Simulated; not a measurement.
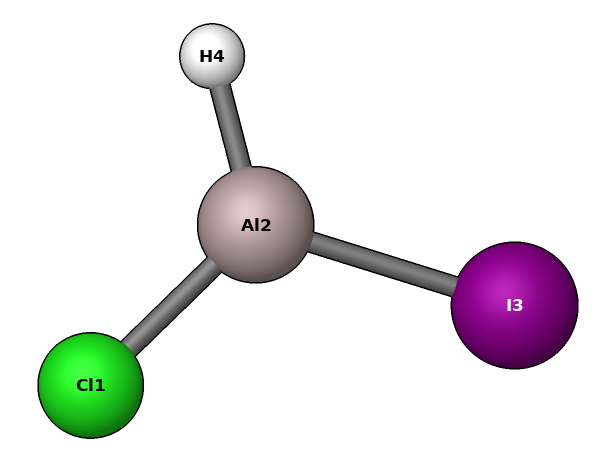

The questions are on Mulliken charges. The geometry was computed by an optimisation with PBE-D4/def2-SVP. No frequency run is at hand to confirm it as a minimum. Method: RKS PBE-D4/def2-SVP, core potentials on I.

List the Mulliken charges.

```tsv
atom	value (e)
Cl1	−0.22
Al2	0.52
I3	−0.20
H4	−0.10
```

Mulliken values depend strongly on the basis set and can even reverse the polarity of a bond.

Cost: the run behind this (4 atoms in its input) took 7.5 s of wall time on 2 threads (processor not recorded). The program was a development build.
